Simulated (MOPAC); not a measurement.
## Property calculation of CH$_{5}$FN$_{2}$Si (charge +1) (part 1 of 2)

- system: CH$_{5}$FN$_{2}$Si, charge +1, multiplicity 2
- method: PM6-D3H4X, unrestricted, dispersion D3H4X, COSMO solvent hexane (MOPAC 23.2.5)

The geometry is that of the parent species in another charge or spin state. The geometry comes from this level: GFN2-xTB.

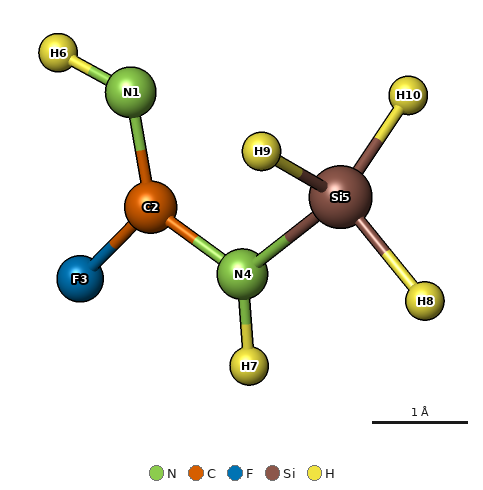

**Figure 1.** The input geometry (ball-and-stick view, seen at a tilt; atoms are numbered from 1 in the order of the input). Bond lengths as drawn: C–F 1.38 Å, C–N 1.25 to 1.33 Å, H–N 1.01 Å, H–Si 1.46 to 1.47 Å and N–Si 1.75 Å.

**Input (ch5fn2si.mop)**
```
PM6-D3H4X LOCALIZE EPS=1.88 UHF MULLIK DOUBLET ENPART PI 1SCF CHARGE=1 AUX(PRECISION=6) THREADS=1
job CH5FN2Si

N     -1.479400     0.732700     0.327970
C     -1.104490    -0.274220    -0.304410
F     -1.967420    -1.122020    -0.965530
N      0.171860    -0.648710    -0.416560
Si     1.397270     0.321960     0.370270
H     -2.475590     0.905240     0.337750
H      0.341630    -1.475170    -0.964520
H      2.614330    -0.413460     0.016610
H      1.134590     0.312420     1.804090
H      1.367210     1.661260    -0.205670
```

Run on 1 thread of Arm Neoverse N1, 98 GiB of memory available, shared host.

Launch command:
```bash
mopac ch5fn2si.mop
```

**What the program printed**
```
MOPAC v23.2.5
PM6-D3H4X CALCULATION RESULTS

 *  PM6-D3H4   - CORRECT DISPERSION AND HYDROGEN BOND TERMS USING THE D3H4 METHOD
 *  DOUBLET    - SPIN STATE DEFINED AS A DOUBLET
 *  UHF        - UNRESTRICTED HARTREE-FOCK CALCULATION
 *
 *
 *
 *                 CHARGE ON SYSTEM = +1
 *
 *
 *
 *  EPS=1.88   - USE COSMO IMPLICIT SOLVATION MODEL
 *  1SCF       - DO 1 SCF AND THEN STOP
 *  THREADS=1  - MULTI-THREADING NOT USED
 *  AUX        - OUTPUT AUXILIARY INFORMATION
 *  ENPART     - ENERGY TO BE PARTITIONED INTO COMPONENTS
 *  LOCALIZE   - LOCALIZED ORBITALS TO BE PRINTED
 *  MULLIK     - THE MULLIKEN ANALYSIS TO BE PERFORMED
 *  PI         - BONDS MATRIX, SPLIT INTO SIGMA-PI-DELL COMPONENTS, TO BE PRINTED
PM6-D3H4X LOCALIZE EPS=1.88 UHF MULLIK DOUBLET ENPART PI 1SCF CHARGE=1 AUX(PRECISION=6) THREADS=1
 job CH5FN2Si

   ATOM   CHEMICAL          X               Y               Z
  NUMBER   SYMBOL      (ANGSTROMS)     (ANGSTROMS)     (ANGSTROMS)

     1       N         -1.47940000  *   0.73270000  *   0.32797000  *
     2       C         -1.10449000  *  -0.27422000  *  -0.30441000  *
     3       F         -1.96742000  *  -1.12202000  *  -0.96553000  *
     4       N          0.17186000  *  -0.64871000  *  -0.41656000  *
     5      Si          1.39727000  *   0.32196000  *   0.37027000  *
     6       H         -2.47559000  *   0.90524000  *   0.33775000  *
     7       H          0.34163000  *  -1.47517000  *  -0.96452000  *
     8       H          2.61433000  *  -0.41346000  *   0.01661000  *
     9       H          1.13459000  *   0.31242000  *   1.80409000  *
    10       H          1.36721000  *   1.66126000  *  -0.20567000  *

          CARTESIAN COORDINATES

    NO.       ATOM           X           Y           Z

     1         N         -1.4794      0.7327      0.3280
     2         C         -1.1045     -0.2742     -0.3044
     3         F         -1.9674     -1.1220     -0.9655
     4         N          0.1719     -0.6487     -0.4166
     5        Si          1.3973      0.3220      0.3703
     6         H         -2.4756      0.9052      0.3378
     7         H          0.3416     -1.4752     -0.9645
     8         H          2.6143     -0.4135      0.0166
     9         H          1.1346      0.3124      1.8041
    10         H          1.3672      1.6613     -0.2057

           Empirical Formula: C H5 N2 F Si  =    10 atoms

      MOLECULAR POINT GROUP   :   Cs

 DOUBLET STATE CALCULATION

          UHF CALCULATION, NO. OF ALPHA ELECTRONS =   15
                           NO. OF BETA  ELECTRONS =   14

 -------------------------------------------------------------------------------
 PM6-D3H4X LOCALIZE EPS=1.88 UHF MULLIK DOUBLET ENPART PI 1SCF CHARGE=1 AUX(PRECISION=6) THREADS=1
 job CH5FN2Si

     1SCF WAS SPECIFIED, SO BFGS WAS NOT USED
     SCF FIELD WAS ACHIEVED

                              PM6-D3H4X CALCULATION

          FINAL HEAT OF FORMATION =        167.04090 KCAL/MOL =     698.89913 KJ/MOL
          VAN DER WAALS AREA      =        125.22 SQUARE ANGSTROMS

          DIELECTRIC ENERGY       =         -1.02859 EV
          COSMO AREA              =        125.22 SQUARE ANGSTROMS
          COSMO VOLUME            =        114.72 CUBIC ANGSTROMS

          IONIZATION POTENTIAL    =         14.251566 EV
          ALPHA SOMO LUMO (EV)    =        -14.343 -4.007
          BETA  SOMO LUMO (EV)    =        -14.252 -7.035
          NO. OF ALPHA ELECTRONS  =         15
          NO. OF BETA  ELECTRONS  =         14
          MOLECULAR WEIGHT        =         92.1478         POINT GROUP:  Cs

          MOLECULAR DIMENSIONS (Angstroms)

            Atom       Atom       Distance
            H     8    H     6     5.26777
            F     3    H    10     3.64671
            H     9    H    10     2.29025

          SCF CALCULATIONS        =          2

          WALL-CLOCK TIME         =      0.031 SECONDS
          COMPUTATION TIME        =      0.027 SECONDS

   ATOM   CHEMICAL          X               Y               Z
  NUMBER   SYMBOL      (ANGSTROMS)     (ANGSTROMS)     (ANGSTROMS)

     1       N         -1.47940000  *   0.73270000  *   0.32797000  *
     2       C         -1.10449000  *  -0.27422000  *  -0.30441000  *
     3       F         -1.96742000  *  -1.12202000  *  -0.96553000  *
     4       N          0.17186000  *  -0.64871000  *  -0.41656000  *
     5      Si          1.39727000  *   0.32196000  *   0.37027000  *
     6       H         -2.47559000  *   0.90524000  *   0.33775000  *
     7       H          0.34163000  *  -1.47517000  *  -0.96452000  *
     8       H          2.61433000  *  -0.41346000  *   0.01661000  *
     9       H          1.13459000  *   0.31242000  *   1.80409000  *
    10       H          1.36721000  *   1.66126000  *  -0.20567000  *

                             CARTESIAN COORDINATES

   1    N       -1.479400000     0.732700000     0.327970000
   2    C       -1.104490000    -0.274220000    -0.304410000
   3    F       -1.967420000    -1.122020000    -0.965530000
   4    N        0.171860000    -0.648710000    -0.416560000
   5   Si        1.397270000     0.321960000     0.370270000
   6    H       -2.475590000     0.905240000     0.337750000
   7    H        0.341630000    -1.475170000    -0.964520000
   8    H        2.614330000    -0.413460000     0.016610000
   9    H        1.134590000     0.312420000     1.804090000
  10    H        1.367210000     1.661260000    -0.205670000

           Empirical Formula: C H5 N2 F Si  =    10 atoms

      MOLECULAR POINT GROUP   :   Cs

          ALPHA EIGENVALUES
 -45.94714 -38.98601 -35.89054 -26.48060 -24.63042 -22.09405 -21.59495 -21.14958
 -20.09442 -19.27919 -18.14835 -16.67722 -16.00719 -14.42216 -14.34257  -4.00741
  -3.70824  -2.50661  -1.98840  -1.92645  -1.85593  -1.65155  -1.45766  -0.95844
  -0.24898   0.96671   1.42321   1.84011   1.84828   2.14865

           BETA EIGENVALUES
 -45.98232 -38.01196 -34.67031 -25.95044 -24.40401 -21.86980 -21.18370 -20.97267
 -19.91064 -17.74353 -17.66894 -15.39329 -14.35837 -14.25157  -7.03483  -3.38090
  -3.11690  -2.42018  -2.01101  -1.86848  -1.77027  -1.61844  -1.05630  -0.67053
   0.00587   1.14696   1.63133   1.86152   1.91703   2.37501

              NET ATOMIC CHARGES AND DIPOLE CONTRIBUTIONS

  ATOM NO.   TYPE          CHARGE      No. of ELECS.   s-Pop       p-Pop       d-Pop
    1          N          -0.192065        5.1921     1.66868     3.52339
    2          C           0.283717        3.7163     1.08705     2.62923
    3          F          -0.114356        7.1144     1.97786     5.13649
    4          N          -0.103525        5.1035     1.49487     3.60865
    5         Si           0.577121        3.4229     1.17017     1.67099     0.58171
    6          H           0.301895        0.6981     0.69810
    7          H           0.309522        0.6905     0.69048
    8          H          -0.025974        1.0260     1.02597
    9          H          -0.019015        1.0190     1.01902
   10          H          -0.017321        1.0173     1.01732
 DIPOLE           X         Y         Z       TOTAL
 POINT-CHG.     2.495     0.484     0.570     2.605
 HYBRID        -1.451    -1.101    -0.898     2.031
 SUM            1.044    -0.617    -0.328     1.256

          ATOMIC ORBITAL ELECTRON POPULATIONS

     Atom    s        px        py        pz      x^2-y^2     xz        z^2       yz        xy
    1  N   1.66868   1.35555   1.11125   1.05659
    2  C   1.08705   0.85541   0.88103   0.89280
    3  F   1.97786   1.66241   1.68256   1.79153
    4  N   1.49487   1.17360   1.23926   1.19579
    5 Si   1.17017   0.45563   0.59034   0.62503   0.11239   0.07184   0.17675   0.08799   0.13273
    6  H   0.69810
    7  H   0.69048
    8  H   1.02597
    9  H   1.01902
   10  H   1.01732

          SIGMA-PI BOND-ORDER MATRIX

                 S-SIGMA    P-SIGMA      P-PI     S-SIGMA    P-SIGMA      P-PI
                  N  1       N  1       N  1       C  2       C  2       C  2
------------------------------------------------------------------------------
 S-SIGMA  N  1   0.423169
 P-SIGMA  N  1   0.000000   1.526322
   P-PI   N  1   0.000000   0.000000   0.690285
 S-SIGMA  C  2   0.047301   0.382978   0.007042   0.984486
 P-SIGMA  C  2   0.133886   0.396048   0.002185   0.000000   1.781359
   P-PI   C  2   0.005075   0.008177   0.640559   0.000000   0.000000   1.051943
 S-SIGMA  F  3   0.000390   0.000315   0.000874   0.002159   0.022225   0.000000
 P-SIGMA  F  3   0.002422   0.048634   0.007020   0.202367   0.642880   0.000293
   P-PI   F  3   0.003742   0.001299   0.016008   0.000107   0.000000   0.052608
 S-SIGMA  N  4   0.002471   0.003548   0.003139   0.049105   0.145173   0.000065
 P-SIGMA  N  4   0.002810   0.002929   0.000513   0.287404   0.430854   0.000793
   P-PI   N  4   0.000745   0.000051   0.005637   0.001961   0.001109   0.324520
 S-SIGMA Si  5   0.000029   0.000532   0.000216   0.000409   0.000325   0.000022
 P-SIGMA Si  5   0.008240   0.010933   0.002917   0.001023   0.000081   0.001883
   P-PI  Si  5   0.000140   0.000203   0.000809   0.000131   0.000785   0.000624
 D-SIGMA Si  5   0.000000   0.000000   0.000000   0.000000   0.000000   0.000000
   D-PI  Si  5   0.000000   0.000000   0.000000   0.000000   0.000000   0.000000
  D-DELL Si  5   0.000000   0.000000   0.000000   0.000000   0.000000   0.000000
 S-SIGMA  H  6   0.211305   0.663682   0.001000   0.000140   0.000001   0.008015
 S-SIGMA  H  7   0.003308   0.005540   0.000235   0.000011   0.000300   0.003195
 S-SIGMA  H  8   0.000589   0.000013   0.000051   0.002228   0.004241   0.000529
 S-SIGMA  H  9   0.000362   0.000716   0.001012   0.000059   0.000635   0.002757
 S-SIGMA  H 10   0.000356   0.000725   0.001065   0.000062   0.000630   0.002829

                 S-SIGMA    P-SIGMA      P-PI     S-SIGMA    P-SIGMA      P-PI
                  F  3       F  3       F  3       N  4       N  4       N  4
------------------------------------------------------------------------------
 S-SIGMA  F  3   0.026620
 P-SIGMA  F  3   0.000000   0.945452
   P-PI   F  3   0.000000   0.000000   0.090810
 S-SIGMA  N  4   0.000004   0.005133   0.000566   0.658363
 P-SIGMA  N  4   0.000085   0.021252   0.000412   0.000000   1.646800
   P-PI   N  4   0.000268   0.000049   0.009562   0.000000   0.000000   0.416277
 S-SIGMA Si  5   0.000016   0.001729   0.000047   0.025551   0.081463   0.000071
 P-SIGMA Si  5   0.000196   0.011388   0.000208   0.182731   0.163601   0.000413
   P-PI  Si  5   0.000001   0.000220   0.000067   0.000119   0.000055   0.058452
 D-SIGMA Si  5   0.000000   0.000000   0.000000   0.000000   0.000000   0.000000
   D-PI  Si  5   0.000000   0.000000   0.000000   0.000000   0.000000   0.000000
  D-DELL Si  5   0.000000   0.000000   0.000000   0.000000   0.000000   0.000000
 S-SIGMA  H  6   0.000074   0.001320   0.003589   0.005075   0.009830   0.000021
 S-SIGMA  H  7   0.000007   0.000000   0.002156   0.225114   0.642821   0.001025
 S-SIGMA  H  8   0.000001   0.000302   0.000004   0.005978   0.000826   0.000422
 S-SIGMA  H  9   0.000003   0.000226   0.000217   0.002288   0.000594   0.005953
 S-SIGMA  H 10   0.000003   0.000219   0.000217   0.002302   0.000558   0.006016

                 S-SIGMA    P-SIGMA      P-PI     D-SIGMA      D-PI      D-DELL
                 Si  5      Si  5      Si  5      Si  5      Si  5      Si  5
------------------------------------------------------------------------------
 S-SIGMA Si  5   0.948436
 P-SIGMA Si  5   0.000000   1.938690
   P-PI  Si  5   0.000000   0.000000   0.075633
 D-SIGMA Si  5   0.000000   0.000000   0.000000   0.000000
   D-PI  Si  5   0.000000   0.000000   0.000000   0.000000   0.000000
  D-DELL Si  5   0.000000   0.000000   0.000000   0.000000   0.000000   0.000000
 S-SIGMA  H  6   0.000050   0.000479   0.000331   0.000000   0.000000   0.000000
 S-SIGMA  H  7   0.000251   0.000080   0.002208   0.000000   0.000000   0.000000
 S-SIGMA  H  8   0.274284   0.518970   0.002975   0.000000   0.000000   0.000000
 S-SIGMA  H  9   0.281544   0.518075   0.004189   0.000000   0.000000   0.000000
 S-SIGMA  H 10   0.281898   0.517473   0.004325   0.000000   0.000000   0.000000

                 S-SIGMA    S-SIGMA    S-SIGMA    S-SIGMA    S-SIGMA
                  H  6       H  7       H  8       H  9       H 10
------------------------------------------------------------------
 S-SIGMA  H  6   0.907498
 S-SIGMA  H  7   0.002095   0.892339
 S-SIGMA  H  8   0.000000   0.000265   0.833433
 S-SIGMA  H  9   0.000248   0.001887   0.010887   0.839800
 S-SIGMA  H 10   0.000245   0.001843   0.010866   0.008150   0.839780

                    (SZ)    =    0.500000
                    (S**2)  =    0.839418

          ATOMIC ORBITAL SPIN POPULATIONS

    Atom   Total    s     px     py     pz   x^2-y^2  xz     z^2    yz     xy
         Atomic
    1  N  0.6155  0.019  0.024  0.186  0.386
    2  C -0.3245 -0.022 -0.034 -0.092 -0.177
    3  F -0.0141 -0.000 -0.001 -0.004 -0.009
    4  N  0.7621  0.038  0.043  0.228  0.453
    5 Si -0.0235 -0.006 -0.014 -0.013 -0.019  0.006 -0.003  0.024  0.002 -0.002
    6  H -0.0285 -0.029
    7  H -0.0346 -0.035
    8  H -0.0032 -0.003
    9  H  0.0249  0.025
   10  H  0.0259  0.026

          NUMBER OF ITERATIONS =  11
          LOCALIZATION VALUE =  10.023575158

  NUMBER OF CENTERS  LMO ENERGY     COMPOSITION OF ORBITALS
                                    (AS PERCENT OF THE LMO)

   1    1.0012        -44.11939   F  3 99.94
   2    2.0093        -30.09872   N  1 52.47   C  2 47.16
   3    2.0100        -29.28648   N  4 56.75   C  2 41.88
   4    1.4755        -26.84874   N  4 80.16   SI 5 18.74
   5    1.8541        -26.77371   N  4 65.90   H  7 32.39
   6    1.8872        -25.14285   N  1 64.78   H  6 33.17   C  2  1.32
   7    1.9860        -24.01551   F  3 56.64   C  2 42.75
   8    1.0756        -21.78555   N  1 96.40   C  2  1.83
   9    1.0479        -20.44517   F  3 97.67   C  2  1.95
  10    1.0186        -20.42986   F  3 99.08
  11    1.2458        -18.75228   N  4 89.30   C  2  6.21   SI 5  3.51
  12    1.6034        -18.17876   N  1 74.99   C  2 24.75
  13    2.0139        -16.63986   H  9 51.69   SI 5 47.89
  14    2.0139        -16.63305   H 10 51.65   SI 5 47.93
  15    2.0246        -16.59447   H  8 50.59   SI 5 48.78

                     LOCALIZED ORBITALS

    ROOT NO.    1           2           3           4           5           6

           -44.11939   -30.09872   -29.28648   -26.84874   -26.77371   -25.14285

  S  N   1   0.00391    -0.29646     0.01666    -0.01378    -0.01744    -0.37426
 PX  N   1   0.00423    -0.10254    -0.00754    -0.01107    -0.00033     0.70899
 PY  N   1  -0.00836     0.54848    -0.01329     0.00736     0.02003    -0.06295
 PZ  N   1  -0.00512     0.35415    -0.00967     0.00386     0.01269     0.03322

  S  C   2  -0.01439    -0.48802    -0.41130    -0.01656     0.01185     0.01892
 PX  C   2  -0.00797     0.21361    -0.46849     0.03862     0.02419     0.10580
 PY  C   2  -0.00511    -0.37010     0.16331     0.04317     0.04957     0.02798
 PZ  C   2  -0.00427    -0.22547     0.05914     0.03252     0.03764     0.02981
```
